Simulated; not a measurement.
# Cd2As3: one candidate structure

Where does Cd2As3 go from the start given, random cell with space group P31m (No. 157)?

Program: an electronic-structure code. Level of theory: DFT PBE, scalar-relativistic, plane waves, PAW. These are calculated values, not measurements.

### Step 1. The starting structure

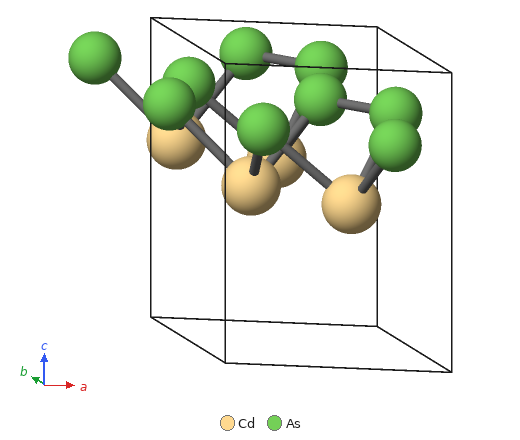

Start, viewed slightly off an axis; cadmium orange, arsenic green. 1×2×1 cells are drawn. Atoms on the faces are drawn again on the opposite ones.

Coordinates:

```
CELL_PARAMETERS angstrom
4.58966 0.00000 0.00000
-2.29483 3.97476 0.00000
0.00000 0.00000 6.09523
ATOMIC_POSITIONS crystal
Cd 0.66667 0.33333 0.50000
Cd 0.33333 0.66667 0.50000
As 0.75000 0.00000 0.75000
As 0.25000 0.25000 0.75000
As 0.00000 0.75000 0.75000
```

### Step 2. A loose first relaxation

input.yaml reads:

```yaml
crystal:
  lattice:
    - [4.5896581952, 0.0, 0.0]
    - [-2.2948290976, 3.9747605917, 0.0]
    - [0.0, 0.0, 6.0952269077]
  atoms:
    - { symbol: Cd, position: [0.6666666667, 0.3333333333, 0.5] }
    - { symbol: Cd, position: [0.3333333333, 0.6666666667, 0.5] }
    - { symbol: As, position: [0.75, 0.0, 0.75] }
    - { symbol: As, position: [0.25, 0.25, 0.75] }
    - { symbol: As, position: [0.0, 0.75, 0.75] }
basis:
  ecutwfc: 420
kpoints:
  mp_grid: { grid: [6, 6, 4] }
hamiltonian:
  xc: pbe
scf:
  occupations: { method: gaussian, width: 0.1 }
  lower_state_search: "off"
output:
  forces: true
  stress: true
  eigenvalues: true
relax:
  adjacent_minimum: "off"
  f_tol: 0.04
  max_steps: 70
  cell: { stress_tol: 0.4 }
```

The run is started by

```sh
$ dft run input.yaml --threads 1 --pin off --max-ram 2560MiB --backend cpu --events-out ev --progress --plain --runs-dir out
```

What it wrote:

```text
Warning: RAYON_NUM_THREADS=1 ignored (pool sized by the plan → 1); use --threads N
Engine: dft, x86_64-unknown-linux-gnu
Pseudopotentials: kind: paw
Pseudopotential: Cd, paw, valence charge 20, recommended cutoff 420 eV (normal), Cd.paw
Pseudopotential: As, paw, valence charge 15, recommended cutoff 420 eV (normal), As.paw
Functional definition: PBE
  parameter kappa = 0.804
  parameter beta = 0.06672455060314922
  exchange = pbe_x(kappa = kappa, mu = beta*pi^2/3)
  correlation = pbe_c(beta = beta)
Crystal: 5 atoms, lattice volume = 111.194 Å³
Basis set: ecut = 420 eV, 2211 PW (Γ), exchange–correlation on 64×64×90 points (8 copies of the dense FFT grid, shifted against one another)
Bands: 51, of which v1, the nominal top of the filled ones, is band 43 counted from 1 (42 counted from 0)
Symmetry: 6 space group operations
Space group: P31m (ITA 157), of the structure as read, at distance tolerance 4.8e-5 Å
k-points: 24 of 144 (time reversal used)
Non-local potential: Cd, projectors of the file, l = 0: 3, l = 1: 2, l = 2: 2, l = 3: 1
Non-local potential: As, projectors of the file, l = 0: 2, l = 1: 2, l = 2: 3, l = 3: 1
PAW form: soft (Blöchl's): semilocal exchange-correlation on the pseudo side does not see the compensation charge
PAW one-centre angular grid: Cd, 590 points (default); XC on 64 Gauss nodes
PAW one-centre angular grid: As, 590 points (default); XC on 64 Gauss nodes
Initial density: superposition of atomic densities (neutral atoms: chi_scale 0, normalization atom), corrected by the library's trained network
Initial wavefunctions: pseudopotential atomic-orbital guess
Functional: x = pbe(κ = 0.804, μ = 0.2195149727645171), c = pbe(β = 0.06672455060314922)
SCF iter   1: F=—  HF=-31063.656045 eV  |F-HF|=—  |Δ(HF+E_count)|=         —  Δρ=3.94e-3  dr2=1.75e-2  ethr=1.77e-3  ⟨swp⟩=7.9  Hψ=4925  notcnv=0  defer=5
preconditioner: auto → LDOS  [metal: Δε(μ)=0.031 eV  Ē_g=13.143 eV  σ=0.100 eV  W_gap=0.17  n_scr=34 (ndim 8)  ℏωp=22.0 eV  f_vac=0.280  D(μ)=1.99/eV (n_scr^D=8)  β→1.0]
SCF iter   2: F=—  HF=-31063.655492 eV  |F-HF|=—  |Δ(HF+E_count)|=   5.54e-4  Δρ=1.37e-3  dr2=2.75e-3  ethr=2.06e-5  ⟨swp⟩=2.3  Hψ=2531  notcnv=0  defer=45
SCF iter   3: F=—  HF=-31063.655550 eV  |F-HF|=—  |Δ(HF+E_count)|=   5.77e-5  Δρ=1.01e-3  dr2=1.18e-3  ethr=3.23e-6  ⟨swp⟩=2.0  Hψ=2136  notcnv=0  defer=45
SCF iter   4: F=—  HF=-31063.655210 eV  |F-HF|=—  |Δ(HF+E_count)|=   3.40e-4  Δρ=1.92e-4  dr2=1.07e-4  ethr=1.39e-6  ⟨swp⟩=2.3  Hψ=2094  notcnv=0  defer=45
SCF iter   5: F=—  HF=-31063.655239 eV  |F-HF|=—  |Δ(HF+E_count)|=   2.95e-5  Δρ=1.66e-4  dr2=3.87e-5  ethr=1.26e-7  ⟨swp⟩=2.0  Hψ=1661  notcnv=0  defer=45
SCF iter   6: F=—  HF=-31063.655236 eV  |F-HF|=—  |Δ(HF+E_count)|=   3.21e-6  Δρ=4.01e-5  dr2=2.95e-6  ethr=4.56e-8  ⟨swp⟩=2.2  Hψ=1859  notcnv=0  defer=45
SCF iter   7: F=—  HF=-31063.655236 eV  |F-HF|=—  |Δ(HF+E_count)|=   1.05e-7  Δρ=1.01e-5  dr2=2.00e-7  ethr=3.47e-9  ⟨swp⟩=2.2  Hψ=1818  notcnv=0  defer=45
SCF iter   8: F=-31063.655236 eV  HF=-31063.655236 eV  |F-HF|=2.18e-8  |Δ(HF+E_count)|=   1.29e-7  Δρ=3.78e-6  dr2=1.48e-8  ethr=1.18e-10  ⟨swp⟩=11.1  Hψ=5425  notcnv=0
SCF 1 converged in 8 iterations: F = -31063.655236 eV  dr2 = 1.48e-8
relax step   1: F+E_penalty+E_count = -31063.65523607 eV  Δ(F+E_penalty+E_count) = +0.000e0 eV  max|allowed force component| = 1.227e1 eV/Å  Δτ_max = 0.0000 Å  P = +68.587 GPa  Ω = 111.194 Å³  (8 SCF iters, dr2 threshold 1.00e-7 eV, accepted)
[... from here on, the SCF cycles and remarks between the steps are left out ...]
relax step   2: F+E_penalty+E_count = -31072.23528028 eV  Δ(F+E_penalty+E_count) = -8.580e0 eV  max|allowed force component| = 3.992e0 eV/Å  Δτ_max = 0.1438 Å  P = +25.393 GPa  Ω = 124.270 Å³  energy of the carried Pulay correction = -4.313e-3 eV  (7 SCF iters, dr2 threshold 5.00e-7 eV, accepted)
relax step   3: F+E_penalty+E_count = -31074.41805415 eV  Δ(F+E_penalty+E_count) = -2.183e0 eV  max|allowed force component| = 1.791e0 eV/Å  Δτ_max = 0.0657 Å  P = +10.979 GPa  Ω = 137.374 Å³  energy of the carried Pulay correction = -8.182e-3 eV  (7 SCF iters, dr2 threshold 5.00e-7 eV, accepted)
relax step   4: F+E_penalty+E_count = -31075.23747324 eV  Δ(F+E_penalty+E_count) = -8.194e-1 eV  max|allowed force component| = 7.137e-1 eV/Å  Δτ_max = 0.0894 Å  P = +3.353 GPa  Ω = 144.914 Å³  energy of the carried Pulay correction = -1.023e-2 eV  (7 SCF iters, dr2 threshold 5.00e-7 eV, accepted)
relax step   5: F+E_penalty+E_count = -31075.49341745 eV  Δ(F+E_penalty+E_count) = -2.559e-1 eV  max|allowed force component| = 3.744e-1 eV/Å  Δτ_max = 0.1042 Å  P = +0.437 GPa  Ω = 142.634 Å³  energy of the carried Pulay correction = -9.624e-3 eV  (7 SCF iters, dr2 threshold 5.00e-7 eV, accepted)
relax step   6: F+E_penalty+E_count = -31075.67392684 eV  Δ(F+E_penalty+E_count) = -1.805e-1 eV  max|allowed force component| = 3.200e-1 eV/Å  Δτ_max = 0.0972 Å  P = -0.512 GPa  Ω = 136.654 Å³  energy of the carried Pulay correction = -7.980e-3 eV  (7 SCF iters, dr2 threshold 5.00e-7 eV, accepted)
relax step   7: F+E_penalty+E_count = -31075.88680619 eV  Δ(F+E_penalty+E_count) = -2.129e-1 eV  max|allowed force component| = 3.324e-1 eV/Å  Δτ_max = 0.0917 Å  P = -0.643 GPa  Ω = 129.569 Å³  energy of the carried Pulay correction = -5.927e-3 eV  (7 SCF iters, dr2 threshold 5.00e-7 eV, accepted)
relax step   8: F+E_penalty+E_count = -31076.12620527 eV  Δ(F+E_penalty+E_count) = -2.394e-1 eV  max|allowed force component| = 4.195e-1 eV/Å  Δτ_max = 0.0924 Å  P = -0.732 GPa  Ω = 123.172 Å³  energy of the carried Pulay correction = -3.969e-3 eV  (7 SCF iters, dr2 threshold 5.00e-7 eV, accepted)
relax step   9: F+E_penalty+E_count = -31076.35297441 eV  Δ(F+E_penalty+E_count) = -2.268e-1 eV  max|allowed force component| = 3.758e-1 eV/Å  Δτ_max = 0.1003 Å  P = -0.270 GPa  Ω = 116.934 Å³  energy of the carried Pulay correction = -1.954e-3 eV  (6 SCF iters, dr2 threshold 5.00e-7 eV, accepted)
relax step  10: F+E_penalty+E_count = -31076.46524671 eV  Δ(F+E_penalty+E_count) = -1.123e-1 eV  max|allowed force component| = 1.263e-1 eV/Å  Δτ_max = 0.1108 Å  P = +1.588 GPa  Ω = 110.605 Å³  energy of the carried Pulay correction = +2.063e-4 eV  (6 SCF iters, dr2 threshold 5.00e-7 eV, accepted)
relax step  11: F+E_penalty+E_count = -31076.46572970 eV  Δ(F+E_penalty+E_count) = -4.830e-4 eV  max|allowed force component| = 7.009e-2 eV/Å  Δτ_max = 0.0155 Å  P = -0.569 GPa  Ω = 113.080 Å³  energy of the carried Pulay correction = -6.528e-4 eV  (5 SCF iters, dr2 threshold 5.00e-7 eV, accepted)
relax step  12: F+E_penalty+E_count = -31076.47873773 eV  Δ(F+E_penalty+E_count) = -1.301e-2 eV  max|allowed force component| = 4.687e-2 eV/Å  Δτ_max = 0.0115 Å  P = +0.063 GPa  Ω = 112.768 Å³  energy of the carried Pulay correction = -5.457e-4 eV  (5 SCF iters, dr2 threshold 5.00e-7 eV, accepted)
relax step  13: F+E_penalty+E_count = -31076.47952484 eV  Δ(F+E_penalty+E_count) = -7.871e-4 eV  max|allowed force component| = 1.844e-3 eV/Å  Δτ_max = 0.0122 Å  P = -0.003 GPa  Ω = 112.884 Å³  energy of the carried Pulay correction = -5.855e-4 eV  (5 SCF iters, dr2 threshold 1.37e-7 eV, accepted)
relax step  14: F+E_penalty+E_count = -31076.58224834 eV  Δ(F+E_penalty+E_count) = -1.027e-1 eV  max|allowed force component| = 2.312e-3 eV/Å  Δτ_max = 0.0000 Å  P = +1.572 GPa  Ω = 112.884 Å³  stress off target by 2.35e0 GPa  SCF on the basis re-selected at this cell (its energy is not comparable with the rows above)  (6 SCF iters)
relax step  15: F+E_penalty+E_count = -31076.61712626 eV  Δ(F+E_penalty+E_count) = -3.488e-2 eV  max|allowed force component| = 3.293e-3 eV/Å  Δτ_max = 0.0126 Å  P = +0.766 GPa  Ω = 114.350 Å³  energy of the carried Pulay correction = -3.629e-4 eV  (5 SCF iters, dr2 threshold 5.00e-7 eV, accepted)
relax step  16: F+E_penalty+E_count = -31076.62662466 eV  Δ(F+E_penalty+E_count) = -9.498e-3 eV  max|allowed force component| = 1.432e-2 eV/Å  Δτ_max = 0.0117 Å  P = +0.073 GPa  Ω = 115.753 Å³  energy of the carried Pulay correction = -7.303e-4 eV  (5 SCF iters, dr2 threshold 5.00e-7 eV, accepted)
relax step  17: F+E_penalty+E_count = -31076.62726578 eV  Δ(F+E_penalty+E_count) = -6.411e-4 eV  max|allowed force component| = 1.422e-2 eV/Å  Δτ_max = 0.0000 Å  P = +0.066 GPa  Ω = 115.753 Å³  stress off target by 6.67e-2 GPa  SCF on the basis re-selected at this cell (its energy is not comparable with the rows above)  (4 SCF iters)
basis re-selected at this cell: Δ(F+E_penalty+E_count) = -6.411e-4 eV, ΔP = -0.007 GPa vs the last step (what re-selecting the basis moved, of the pressure what is left beyond the Pulay correction that the steps carried, after the strain that the cell walked since its last selection, with what the two solves' SCF thresholds leave and, on support functions, any second-order correction that the steps lacked; it is no measure of the basis error at this ecutwfc). This SCF's stress stands 6.67e-2 GPa from its target on what of the cell is left free (relax.cell.stress_tol is 4.00e-1 GPa) and its largest allowed force component is 1.42e-2 eV/Å (relax.f_tol is 4.00e-2 eV/Å): within both
SCF converged after 4 iterations
Free energy (F): -31076.627266 eV
Harris-Foulkes:  -31076.627266 eV  (|F-HF|=1.19e-9)
Internal energy: -31076.618328 eV  (E = F + TS)
E sigma→0 (E₀):  -31076.622797 eV
Entropy (-TS):   -0.008937 eV (-1.787 meV/atom)
Fermi energy:    11.057948 eV
--- Per-component energies (eV) ---
  E_band       = -1598.479518
  E_kinetic    = 1315.456718
  E_local      = -11615.337739  (includes V_loc(G=0)·N_el)
  E_nonlocal   = -1946.853530
  E_hartree    = 5854.061036
  E_xc         = -590.226932
  E_vxc        = -679.639114  (∫ρ·V_xc dr)
  E_paw        = -13669.394232  (= ΣΔE_a)
  E_vpaw       = -380.232727  (= ΣTr[D̂ρ^β])
  E_aug_tail   = 0.000054  (compensation charges beyond the density's cutoff)
  E_ewald      = -10424.323705
  E_smearing   = -0.008937  (= −TS)
  E_closure    = -0.000000  (closes the sum)
  Σ components = -31076.627266   (vs F -31076.627266, Δ=0.00e0)
--- Forces (eV/Å), atoms counted from 1 ---
  atom   1  Cd     0.00000000     0.00000000    -0.00067967
  atom   2  Cd     0.00000000     0.00000000    -0.00067967
  atom   3  As    -0.01422193    -0.00000000     0.00045295
  atom   4  As     0.00711096     0.01231655     0.00045295
  atom   5  As     0.00711096    -0.01231655     0.00045295
  max |Σ_I F_I| component: 4.98e-7 eV/Å
--- Stress (GPa, compression-positive) ---
        0.066670      -0.000000       0.000000
        0.000000       0.066670       0.000000
        0.000000      -0.000000       0.065414
  P = ⅓ Tr σ = 0.0663 GPa (0.663 kbar)
--- Band table (eV; the first three rows and the last of 24) ---
  k-point 0: bands = ["-91.8257", "-91.8249", "-52.8972", "-52.8972", "-52.8884", "-52.8884", "-52.8689", "-52.8675", "-24.9831", "-24.9655", "-24.9655", "-24.9268", "-24.9113", "-24.9113", "-24.9004", "-24.9004", "-24.8833", "-24.8750", "-24.8676", "-24.8676", "-24.8588", "-24.8538", "-24.8538", "-2.4626", "1.2509", "1.2509", "2.0224", "2.1031", "2.1031", "2.1801", "2.1801", "2.2799", "2.3480", "2.3480", "2.7603", "2.7603", "4.9753", "7.1835", "7.1835", "7.7902", "8.2908", "10.5897", "11.7441", "11.7441", "15.1733", "15.1733", "15.6118", "15.6118", "16.1955", "16.8141", "16.9303"]
[... 3 lines left out ...]
--- Relaxed structure (15 steps of the walk, 15 accepted, 2 SCFs on fresh bases) ---
  F+E_penalty+E_count = -31076.62726578 eV   max|allowed force component| = 1.422e-2 eV/Å   (the final SCF, on the basis selected at the relaxed cell)
  cell:  # Å, volume = 115.7534 Å³
    - [5.576277205054261, -7.302447608618093e-17, 4.15434158395992e-32]
    - [-2.7881386025271304, 4.829197718121078, -1.2307938407125172e-32]
    - [5.517111194229947e-32, 1.2979044771086674e-32, 4.298475743664691]
  atoms:
    - { symbol: Cd, position: [0.6666666666666667, 0.33333333333333337, 0.3500338761840454] }
    - { symbol: Cd, position: [0.3333333333333333, 0.6666666666666667, 0.3500338761840454] }
    - { symbol: As, position: [0.733156307317164, 1.9117854620203705e-18, 0.849977415877303] }
    - { symbol: As, position: [0.26684369268283625, 0.26684369268283625, 0.849977415877303] }
    - { symbol: As, position: [-1.6653345369377348e-16, 0.7331563073171636, 0.849977415877303] }
```

Wall time 7.5 min (1 thread of Intel Xeon at 2.50GHz (Skylake/Cascade Lake), shared host); peak memory 0.43 GiB.

Step by step:

```csv
step,energy from step 1 (eV/cell),largest force component (eV/Å),pressure (GPa),volume (Å³)
1,0.0000,12.2739,68.59,111.19
2,-8.5800,3.9920,25.39,124.27
3,-10.7628,1.7905,10.98,137.37
4,-11.5822,0.7137,3.35,144.91
5,-11.8382,0.3744,0.44,142.63
6,-12.0187,0.3200,-0.51,136.65
7,-12.2316,0.3324,-0.64,129.57
8,-12.4710,0.4195,-0.73,123.17
9,-12.6977,0.3758,-0.27,116.93
10,-12.8100,0.1263,1.59,110.60
11,-12.8105,0.0701,-0.57,113.08
12,-12.8235,0.0469,0.06,112.77
13,-12.8243,0.0018,0.00,112.88
14,-12.9270,0.0023,1.57,112.88
15,-12.9619,0.0033,0.77,114.35
16,-12.9714,0.0143,0.07,115.75
17,-12.9720,0.0142,0.07,115.75
```

Step 1 is the start. Steps 14, 17 each repeat the geometry before them on a plane-wave basis chosen anew, so the energy can jump there without any move.

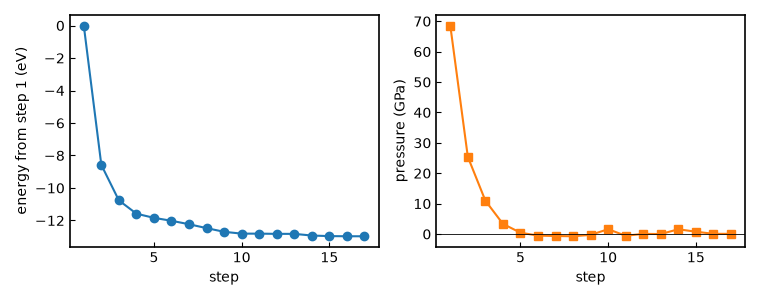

Energy and pressure along the relaxation.

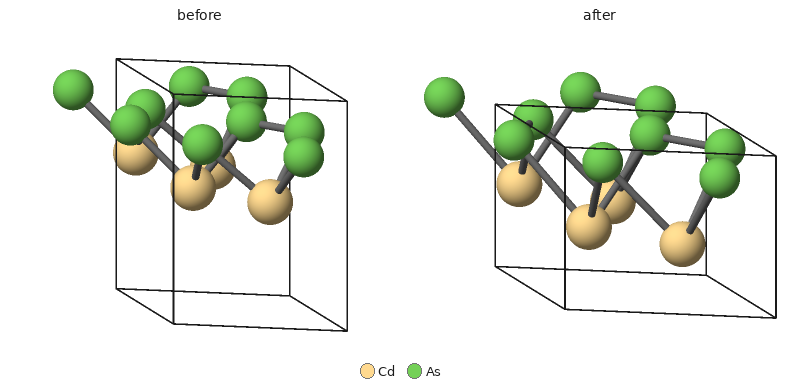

The structure before (left) and after (right) the relaxation, drawn at the same scale.

|  | before | after | change |
| --- | --- | --- | --- |
| a (Å) | 4.590 | 5.576 | +21.5 % |
| b (Å) | 4.590 | 5.576 | +21.5 % |
| c (Å) | 6.095 | 4.298 | -29.5 % |
| volume (Å³/atom) | 22.24 | 23.15 | +4.1 % |
| shortest distance (Å) | 1.987 | 2.577 | +29.7 % |
| space group (0.01 Å) | P31m | P-62m | changed |

(Continued in part 2 of 2.)
